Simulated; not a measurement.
# Atoms in CdSe

CdSe, hexagonal, space group P6₃mc (No. 186), with a = 4.341 Å and c = 7.080 Å. Cell and atoms were relaxed with r²SCAN.

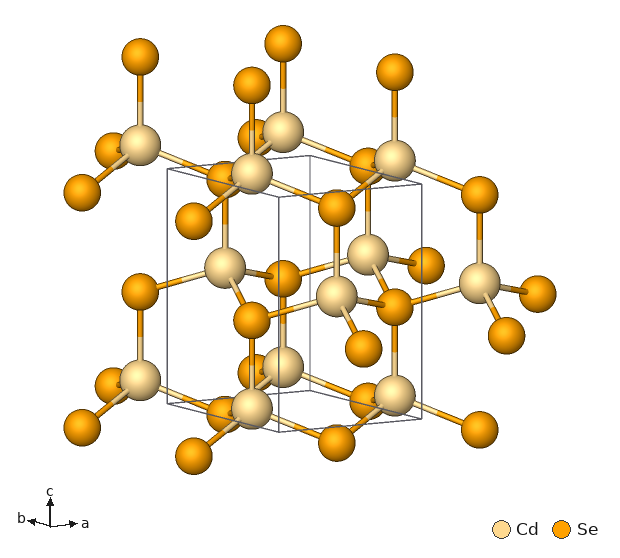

The frame is the conventional cell. Atoms beyond the cell are drawn where they complete the neighbours of those inside.

Around each Cd lie four Se, at the corners of a regular tetrahedron, 2.66 Å away. The CdSe₄ tetrahedra share corners with one another. Each Se is bound to four Cd. Taken together, the bonds run through the whole crystal in three dimensions.

The conventional cell holds 2 formula units in 115.5 Å³, which makes a density of 5.50 g/cm³.

Measured cost: 2.8 s on 1 × NVIDIA GB200 (shared by up to 2 runs) with 32 threads of Arm Neoverse V2, shared host (cell relaxation, r2SCAN, CdSe, 4 atoms, k-mesh 8×8×4, cutoff 500 eV).
